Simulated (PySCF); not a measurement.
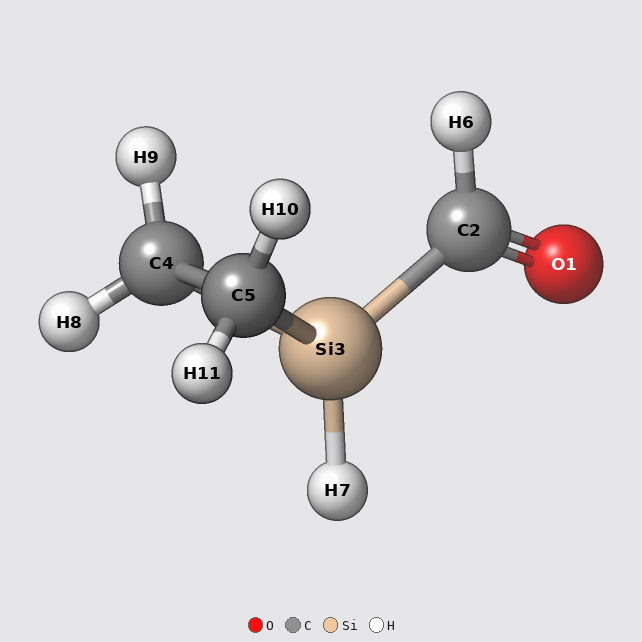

Computed geometry: GFN2-xTB optimisation. No frequency run is at hand to confirm it as a minimum. Method: B3LYP/pcJ-1 indirect spin-spin coupling, non-relativistic, gas phase (PySCF 2.14.0). Isotopes: 13C, 1H, 17O, 29Si.

Give the spin–spin coupling constants of these pairs, with the number of bonds between them: C2/Si3, Si3/C5, Si3/H7, Si3/C4, O1/Si3, Si3/H6, Si3/H8, Si3/H9, Si3/H10, Si3/H11.

```tsv
pair	bonds apart	J (Hz)
C2, Si3	1	−87.2
Si3, C5	1	−18.7
Si3, H7	1	−296.1
Si3, C4	1	−18.6
O1, Si3	2	4.8
Si3, H6	2	−72.0
Si3, H8	2	3.0
Si3, H9	2	2.5
Si3, H10	2	2.5
Si3, H11	2	2.9
```

The geometry is semi-empirical. Around Si such bond lengths and angles can be off by a tenth of an ångström or more and by several degrees, and values that hang on the shape move with them.

The B3LYP/pcJ-1 indirect spin-spin coupling run behind this (11 atoms in its input) took 27 s of wall time on one thread of Arm Neoverse V1, with a peak memory of 0.8 GiB. The host was shared with other jobs, which can slow a run.
